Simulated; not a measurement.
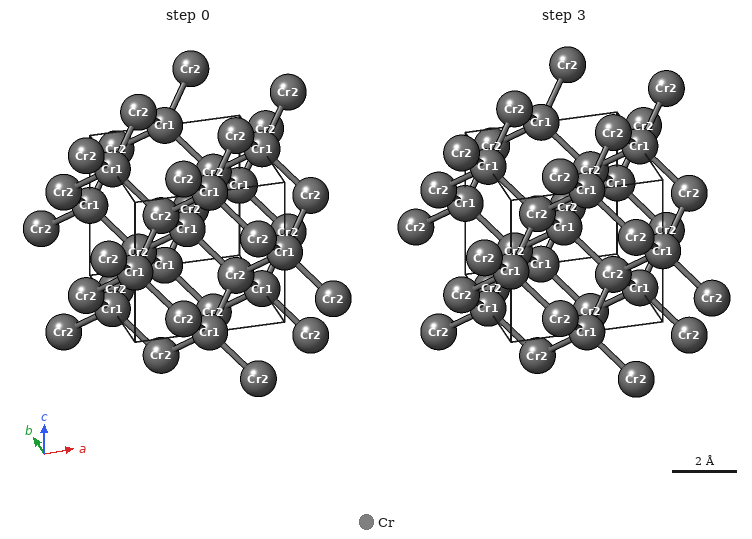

The structure of crystalline Cr (built on the diamond_227 type) (coarse preliminary run) before (left) and after (right) a relaxation, at one scale.

Style: ball-and-stick. Shown: the conventional cell (4 times the calculation's cell), from a free direction. Lengths and directions refer to the drawn axes.

Case: diamond type (Fd-3m, No. 227).

These are results of an electronic-structure code, DFT PBEsol, scalar-relativistic, plane waves, PAW, not measurements. Settings: plane-wave cutoff 420 eV; k-point mesh 6 × 6 × 6; occupations gaussian; smearing width 0.1 eV; no spin polarisation; cell and atoms relaxed; force threshold 0.04 eV/Å; at most 70 steps.

Q: What changed between the two?

A: The energy falls by 11.3 meV per atom in 2 accepted moves (3 points after the start). All forces vanish by symmetry, so only the cell relaxes. Pressure: 5.47 GPa at the start and 0.23 GPa at the end. The SCF was repeated once at an unchanged geometry on a basis and grid sized afresh for the cell, which shifted the energy by 0.3 meV per atom at most. The atoms keep their places relative to the cell (all moves are under 0.005 Å). The drawn cell changes as follows: a = b = c 4.927 → 4.998 Å (+1.5 %); the volume changes by +4.4 %. Near-neighbour distances that change, for instance: Cr1–Cr2 2.133 → 2.164 Å. The space group stays Fd-3m (No. 227). The run took roughly 3 core-seconds on a shared host.
